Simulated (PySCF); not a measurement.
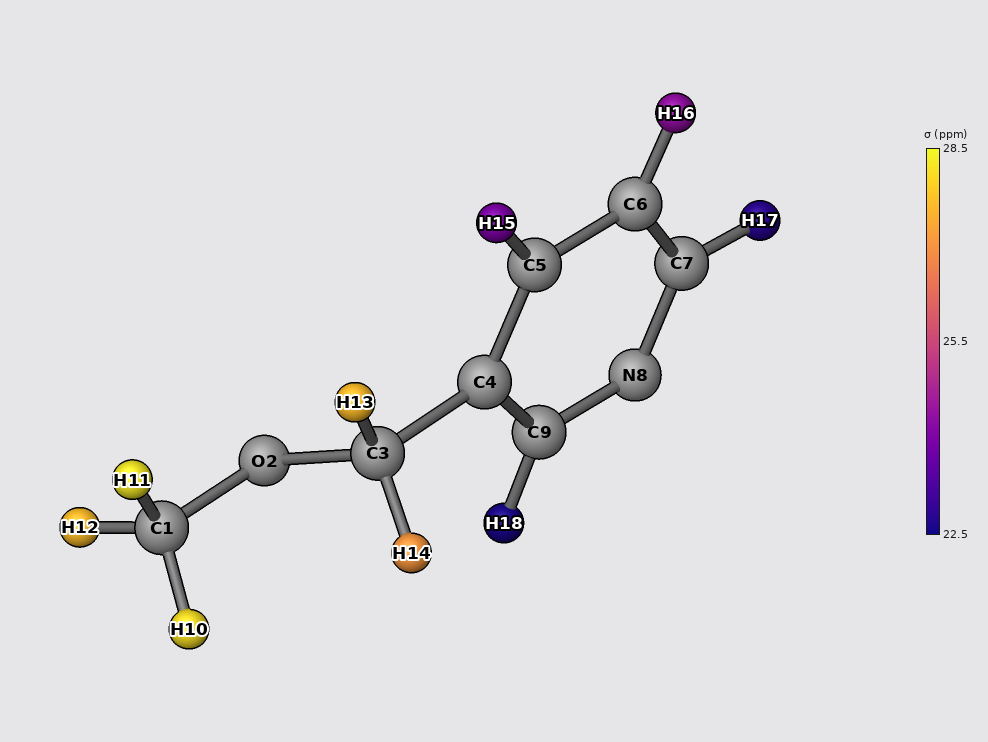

Atoms are coloured by their isotropic NMR shieldings (H only, the others grey). Geometry: an image of a reaction path computed with GFN2-xTB, not a minimum. Properties computed with GIAO PBE0/pcSseg-1 NMR shielding, non-relativistic, gas phase (PySCF 2.14.0).

Which H atom is the most shielded (lowest chemical shift)?

H11 (28.28 ppm).

Which H atom is the least shielded (highest chemical shift)?

H18 (22.60 ppm).

How wide is the range of H shifts?

5.68 ppm.

List the isotropic NMR shieldings of the H atoms.

| atom | σ (ppm) |
| --- | --- |
| H10 | 28.17 |
| H11 | 28.28 |
| H12 | 27.66 |
| H13 | 27.65 |
| H14 | 27.07 |
| H15 | 24.01 |
| H16 | 24.35 |
| H17 | 22.80 |
| H18 | 22.60 |

Run time: the PBE0/pcSseg-1 NMR shielding run behind this (18 atoms in its input) took 34 s of wall time on one thread of Intel Xeon Platinum 8488C, with a peak memory of 0.88 GiB. The host was shared with other jobs, which can slow a run.
